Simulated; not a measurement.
# Work function of Ag(100) under S

PBE in the unnamed code; the work function is that of the covered face.

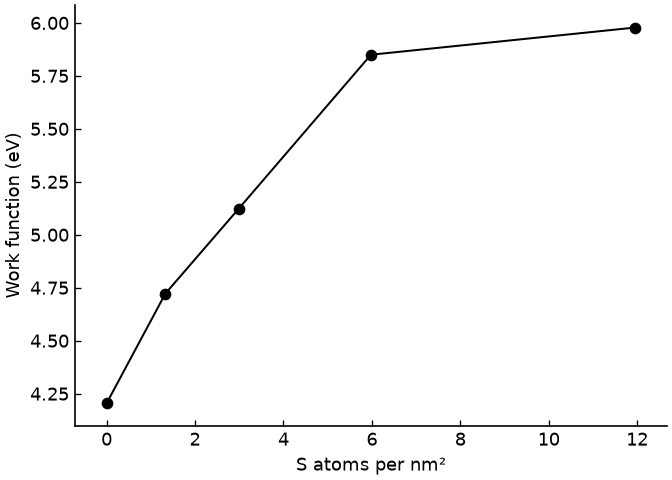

The clean face has 4.20 eV. With S the work function rises to 5.98 eV at 12.0 per nm², the densest layer that was run. S was placed in hollows in every run. Whether layers this dense form on the real surface, or with other sites, isn't tested.

| S per nm² | work function (eV) |
| --- | --- |
| 0.00 | 4.20 |
| 1.33 | 4.72 |
| 2.99 | 5.12 |
| 5.98 | 5.85 |
| 11.96 | 5.98 |

Unless a measurement is named, the values are calculated.

Wall times in the study that this comes from, which may hold more runs than are used here (unnamed code, PBE, cutoff 420 eV), all on 4 threads of Intel Xeon Platinum 8259CL at 2.50GHz (Skylake/Cascade Lake), shared host:

| run | formula | atoms | k-mesh | wall time |
| --- | --- | --- | --- | --- |
| relaxation of atoms | Ag | 4 | 10×10×1 | 22 s |
| relaxation of atoms | Ag36S | 37 | 4×4×1 | 12 min |
| relaxation of atoms and DOS | Ag16S | 17 | 5×5×1 | 2.6 min |
| relaxation of atoms and DOS | Ag8S | 18 | 5×5×1 | 2.2 min |
| relaxation of atoms | Ag4S | 5 | 10×10×1 | 27 s |
